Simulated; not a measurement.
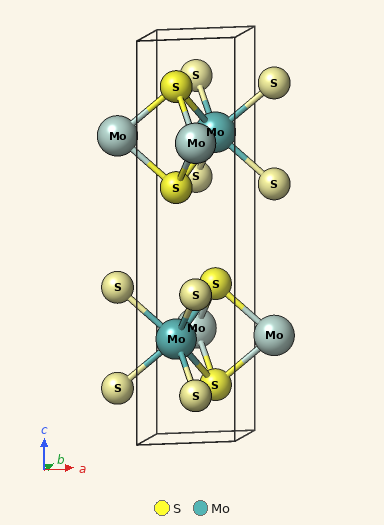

Structure drawing (ball-and-stick), viewed slightly off an axis. The wireframe shows the simulation cell. Outside the box, the atoms bonded to those within are drawn, in fainter colours.

```xyz
6
Lattice="1.5545 2.6924 0.0000 -1.5545 2.6924 0.0000 0.0000 0.0000 12.1975" Properties=species:S:1:pos:R:3 pbc="T T T"
S    -0.0002    1.7950    7.6234
S    -0.0002    3.5898    1.5247
S    -0.0002    1.7950   10.6728
S     0.0000    3.5901    4.5741
Mo   -0.0002    1.7950    3.0494
Mo   -0.0002    3.5898    9.1481
```

All computed values are from DFT, PAW plane waves, r2SCAN, spin-orbit. Settings: plane-wave cutoff 500 eV, a 9×9×2 k-point mesh, cold smearing of 0.011 eV, no moments seeded, so the run stays non-magnetic, spinor wavefunctions. The pressure of the cell is 12 GPa.

Q: How charged are the atoms, by the Bader scheme?

A: Mo +1.30 e; S -0.65 e.

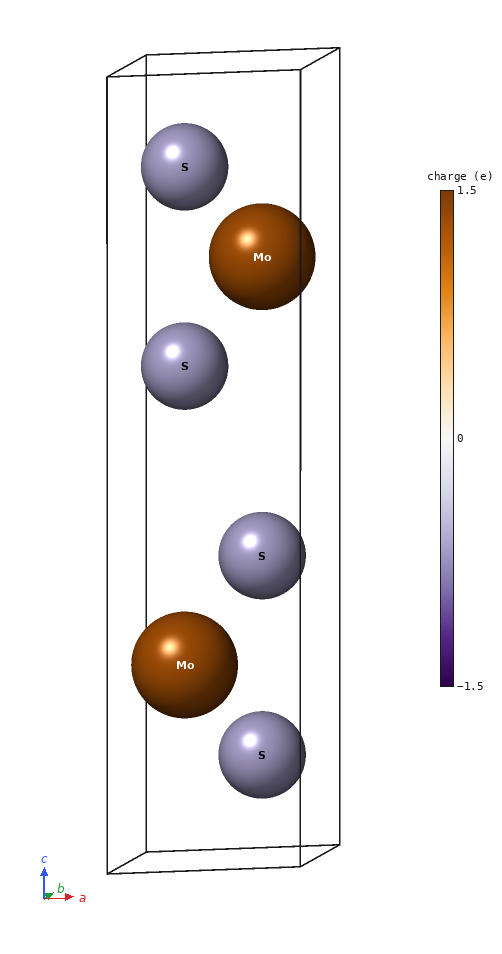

The atoms coloured by those charges.

About the cell: it is a generated cell, made by putting these elements into a known structure type (the compound may or may not exist in this form), and it is unrelaxed. It went into a calculation with the program.

At this level of theory the cell isn't at rest (compressed, at 12 GPa and forces up to 1.0 eV/Å), so its distances can differ from those at equilibrium, the more so the softer the solid.

Time and hardware: the run behind this (6 atoms in its input) took 2 min of wall time on 2 threads (processor not recorded). The program was a development build.
